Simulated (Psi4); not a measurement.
**Single-point calculation of CH4OZn**

- system: CH4OZn
- method: M06-2X/cc-pVDZ, RKS (Psi4 1.11)

A bond length was changed on purpose from its optimised value.

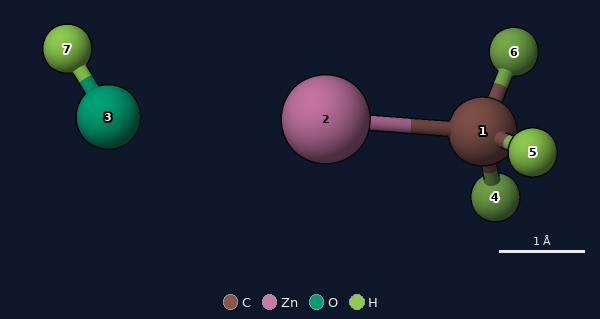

Figure 1. The input geometry (ball-and-stick view, seen at a tilt; atoms are numbered from 1 in the order of the input). Sticks mark near contacts. Bond lengths as drawn: C–H 1.09 Å, C–Zn 1.92 Å and H–O 0.96 Å.

## Input file (job.in)
```
memory 1.6 GB

molecule {
  0 1
  C     -1.711623     1.155816    -0.444654
  Zn    -0.154123     0.098716    -0.067254
  O      2.028700    -1.399800     0.276400
  H     -2.483423     0.547216    -0.920254
  H     -1.462423     1.981416    -1.114454
  H     -2.124623     1.574516     0.475446
  H      2.330400    -1.528500     1.176300
  symmetry c1
  no_reorient
  no_com
}

set globals {
  basis cc-pVDZ
  puream true
  e_convergence 1e-09
  d_convergence 1e-08
  scf_type pk
  dft_radial_points 99
  dft_spherical_points 590
}

energy('m06-2x')
print_variables()
```

Launched with:
```bash
psi4 -n 1 job.in job.out
```

## The program's output
```
Psi4 1.11 release

   => Loading Basis Set <=

    Name: CC-PVDZ
    Role: ORBITAL
    Keyword: BASIS

         ---------------------------------------------------------
                                   SCF
                              RKS Reference
                        1 Threads,   1525 MiB Core
         ---------------------------------------------------------

  ==> Geometry <==

    Molecular point group: c1
    Full point group: C1

    Geometry (in Angstrom), charge = 0, multiplicity = 1:

       Center              X                  Y                   Z               Mass
    ------------   -----------------  -----------------  -----------------  -----------------
         C           -1.711623000000     1.155816000000    -0.444654000000    12.000000000000
         ZN          -0.154123000000     0.098716000000    -0.067254000000    63.929142010000
         O            2.028700000000    -1.399800000000     0.276400000000    15.994914619570
         H           -2.483423000000     0.547216000000    -0.920254000000     1.007825032230
         H           -1.462423000000     1.981416000000    -1.114454000000     1.007825032230
         H           -2.124623000000     1.574516000000     0.475446000000     1.007825032230
         H            2.330400000000    -1.528500000000     1.176300000000     1.007825032230

  Running in c1 symmetry.

  Rotational constants: A =      4.03248  B =      0.09211  C =      0.09160 [cm^-1]
  Rotational constants: A = 120890.84687  B =   2761.39545  C =   2746.12159 [MHz]
  Nuclear repulsion =  143.991778154551412

  Charge       = 0
  Multiplicity = 1
  Electrons    = 48
  Nalpha       = 24
  Nbeta        = 24

  ==> Algorithm <==

  SCF Algorithm Type is PK.
  DIIS enabled.
  MOM disabled.
  Fractional occupation disabled.
  Guess Type is SAD.
  Energy threshold   = 1.00e-09
  Density threshold  = 1.00e-08
  Integral threshold = 1.00e-12

  ==> Primary Basis <==

  Basis Set: CC-PVDZ
    Blend: CC-PVDZ
    Number of shells: 39
    Number of basis functions: 91
    Number of Cartesian functions: 99
    Spherical Harmonics?: true
    Max angular momentum: 3

  ==> DFT Potential <==

   => LibXC <=

    Version 7.1.2

   => Composite Functional: M06-2X <=

    Deriv               =              1
    GGA                 =           TRUE
    Meta                =           TRUE

    Exchange Hybrid     =           TRUE
    MP2 Hybrid          =          FALSE

   => Exchange Functionals <=

    1.0000   XC_HYB_MGGA_X_M06_2X

   => Exact (HF) Exchange <=

    0.5400               HF

   => Correlation Functionals <=

    1.0000   XC_MGGA_C_M06_2X

   => LibXC Density Thresholds  <==

    XC_MGGA_C_M06_2X:  1.00E-12
    XC_HYB_MGGA_X_M06_2X:  1.00E-15

   => Molecular Quadrature <=

    Radial Scheme          =       TREUTLER
    Pruning Scheme         =           NONE
    Nuclear Scheme         =       TREUTLER

    Blocking Scheme        =         OCTREE
    BS radius alpha        =              1
    Pruning alpha          =              1
    Radial Points          =             99
    Spherical Points       =            590
    Total Points           =         392743
    Total Blocks           =           2824
    Max Points             =            256
    Max Functions          =             91
    Weights Tolerance      =       1.00E-15

  ==> Integral Setup <==

  Using in-core PK algorithm.
   Calculation information:
      Number of atoms:                   7
      Number of AO shells:              39
      Number of primitives:            238
      Number of atomic orbitals:        99
      Number of basis functions:        91

      Integral cutoff                 1.00e-12
      Number of threads:                 1

  Performing in-core PK
  Using 17526782 doubles for integral storage.
  We computed 262639 shell quartets total.
  Whereas there are 304590 unique shell quartets.

  ==> DiskJK: Disk-Based J/K Matrices <==

    J tasked:                  Yes
    K tasked:                  Yes
    wK tasked:                  No
    Memory [MiB]:              523
    Schwarz Cutoff:          1E-12

  Cached 25.0% of DFT collocation blocks in 0.505 [GiB].

  Minimum eigenvalue in the overlap matrix is 2.5722664792E-03.
  Reciprocal condition number of the overlap matrix is 4.6323175543E-04.
    Using symmetric orthogonalization.

  ==> Pre-Iterations <==

  SCF Guess: Superposition of Atomic Densities via on-the-fly atomic UHF (no occupation information).

   -------------------------
    Irrep   Nso     Nmo
   -------------------------
     A         91      91
   -------------------------
    Total      91      91
   -------------------------

  ==> Iterations <==

                        Total Energy        Delta E     RMS |[F,P]|

   @RKS iter SAD: -1890.94022366184186   -1.89094e+03   0.00000e+00
   @RKS iter   1: -1892.69823622331955   -1.75801e+00   4.08202e-02 ADIIS/DIIS
   @RKS iter   2: -1848.15391360132799    4.45443e+01   9.09432e-02 ADIIS/DIIS
   @RKS iter   3: -1893.88379039977599   -4.57299e+01   3.05180e-02 ADIIS/DIIS
   @RKS iter   4: -1894.93650566434258   -1.05272e+00   4.57785e-03 ADIIS/DIIS
   @RKS iter   5: -1894.94468067636535   -8.17501e-03   4.08408e-03 ADIIS/DIIS
   @RKS iter   6: -1895.00536769148630   -6.06870e-02   2.95182e-04 ADIIS/DIIS
   @RKS iter   7: -1895.00571194757981   -3.44256e-04   1.46368e-04 ADIIS/DIIS
   @RKS iter   8: -1895.00578717967210   -7.52321e-05   3.76142e-05 DIIS
   @RKS iter   9: -1895.00579210472324   -4.92505e-06   6.19413e-06 DIIS
   @RKS iter  10: -1895.00579233975850   -2.35035e-07   1.62209e-06 DIIS
   @RKS iter  11: -1895.00579236216390   -2.24054e-08   5.37829e-07 DIIS
   @RKS iter  12: -1895.00579236451858   -2.35468e-09   1.28649e-07 DIIS
   @RKS iter  13: -1895.00579236464614   -1.27557e-10   3.42696e-08 DIIS
   @RKS iter  14: -1895.00579236465683   -1.06866e-11   9.87805e-09 DIIS
  Energy and wave function converged.

  ==> Post-Iterations <==

   Electrons on quadrature grid:
      Ntotal   =   48.0000002392 ; deviation = 2.392e-07

    Orbital Energies [Eh]
    ---------------------

    Doubly Occupied:

       1A   -349.408710     2A    -42.919184     3A    -37.901345
       4A    -37.901278     5A    -37.898889     6A    -19.547521
       7A    -10.557253     8A     -5.105759     9A     -3.484060
      10A     -3.483876    11A     -3.478229    12A     -0.965470
      13A     -0.795333    14A     -0.677052    15A     -0.677049
      16A     -0.673704    17A     -0.673566    18A     -0.664851
      19A     -0.477929    20A     -0.477834    21A     -0.419648
      22A     -0.383650    23A     -0.276592    24A     -0.274698

    Virtual:

      25A     -0.049878    26A     -0.007285    27A     -0.003763
      28A      0.058719    29A      0.124338    30A      0.139176
      31A      0.140481    32A      0.186657    33A      0.205936
      34A      0.206351    35A      0.249419    36A      0.341179
      37A      0.453671    38A      0.456622    39A      0.497565
      40A      0.532208    41A      0.533060    42A      0.651065
      43A      0.658066    44A      0.697915    45A      0.699921
      46A      0.754414    47A      0.795936    48A      0.913356
      49A      1.076386    50A      1.085206    51A      1.122056
      52A      1.146610    53A      1.154138    54A      1.216955
      55A      1.230129    56A      1.231744    57A      1.282608
      58A      1.445362    59A      1.451556    60A      1.478289
      61A      1.560990    62A      1.667765    63A      1.668571
      64A      1.726921    65A      1.734557    66A      1.735364
      67A      1.847331    68A      1.975567    69A      2.124527
      70A      2.124739    71A      2.273488    72A      2.444087
      73A      2.452769    74A      2.452818    75A      2.793433
      76A      2.814631    77A      3.096460    78A      3.108232
      79A      3.667227    80A      3.667432    81A      3.734919
      82A      3.778723    83A      3.846117    84A      4.088417
      85A      5.493809    86A      5.493838    87A      5.500928
      88A      5.500940    89A      5.530959    90A      5.531126
      91A      5.603517

    Final Occupation by Irrep:
              A
    DOCC [    24 ]
    NA   [    24 ]
    NB   [    24 ]

  @RKS Final Energy: -1895.00579236465683

   => Energetics <=

    Nuclear Repulsion Energy =            143.9917781545514117
    One-Electron Energy =               -2927.1159696283625635
    Two-Electron Energy =                 929.1489274760955368
    DFT Exchange-Correlation Energy =     -41.0305283669410557
    Empirical Dispersion Energy =           0.0000000000000000
    VV10 Nonlocal Energy =                  0.0000000000000000
    Total Energy =                      -1895.0057923646565996

Computation Completed

Properties will be evaluated at   0.000000,   0.000000,   0.000000 [a0]

Properties computed using the SCF density matrix

 Multipole Moments:

 ------------------------------------------------------------------------------------
     Multipole            Electronic (a.u.)      Nuclear  (a.u.)        Total (a.u.)
 ------------------------------------------------------------------------------------

 L = 1.  Multiply by 2.5417464519 to convert [e a0] to [Debye]
 Dipole X            :          3.1196430           -4.5427070           -1.4230640
 Dipole Y            :         -1.3896277            2.4049108            1.0152831
 Dipole Z            :          5.5917305           -5.3995258            0.1922047
 Magnitude           :                                                    1.7586511

 ------------------------------------------------------------------------------------

	total time  =         66 seconds =       1.10 minutes

  Variable Map:
  ----------------------------------------------------------------------------
  "CURRENT ENERGY"              =>   -1895.005792364657
  "CURRENT REFERENCE ENERGY"    =>   -1895.005792364657
  "DD SOLVATION ENERGY"         =>       0.000000000000
  "DFT FUNCTIONAL TOTAL ENERGY" =>   -1895.005792364657
  "DFT TOTAL ENERGY"            =>   -1895.005792364657
  "DFT VV10 ENERGY"             =>       0.000000000000
  "DFT XC ENERGY"               =>     -41.030528366941
  "GRID ELECTRONS ALPHA"        =>      24.000000119588
  "GRID ELECTRONS BETA"         =>      24.000000119588
  "GRID ELECTRONS TOTAL"        =>      48.000000239177
  "NUCLEAR REPULSION ENERGY"    =>     143.991778154551
  "ONE-ELECTRON ENERGY"         =>   -2927.115969628363
  "PCM POLARIZATION ENERGY"     =>       0.000000000000
  "PE ENERGY"                   =>       0.000000000000
  "SCF ITERATION ENERGY"        =>   -1895.005792364657
  "SCF ITERATIONS"              =>      14.000000000000
  "SCF TOTAL ENERGY"            =>   -1895.005792364657
  "TWO-ELECTRON ENERGY"         =>     929.148927476096
  "XC GRID RADIAL POINTS"       =>      99.000000000000
  "XC GRID SPHERICAL POINTS"    =>     590.000000000000
  "XC GRID TOTAL POINTS"        =>  392743.000000000000

  Array Variable Map:
  ----------------------------------------------------------------------------
  "CURRENT DIPOLE"              =>      -1.423064007407 ... 0.192204722666 1 by 3
  "SCF DIPOLE"                  =>      -1.423064007407 ... 0.192204722666 1 by 3
  "SCF TOTAL ENERGIES"          =>   -1890.940223661842 ... -1895.005792364657 1 by 15

    Psi4 run time: 0:01:06.12
```

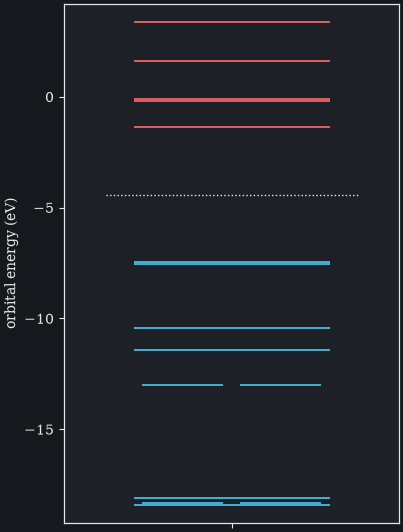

Figure 2. Orbital energies near the frontier; the dotted line parts filled from empty levels, and levels within 0.02 eV of each other stand side by side. Highest filled −7.47 eV, lowest empty −1.36 eV, 6.11 eV apart.

## Summary

- outcome: converged
- total energy: −1895.005792 hartree
- basis functions: 91
- HOMO: −7.47 eV
- LUMO: −1.36 eV
- dipole moment: 4.47 D
- hardware: 1 thread of Intel Xeon (Granite Rapids), 32 GiB of memory available, shared host
- wall time: 67 s
- peak memory: 1.9 GiB
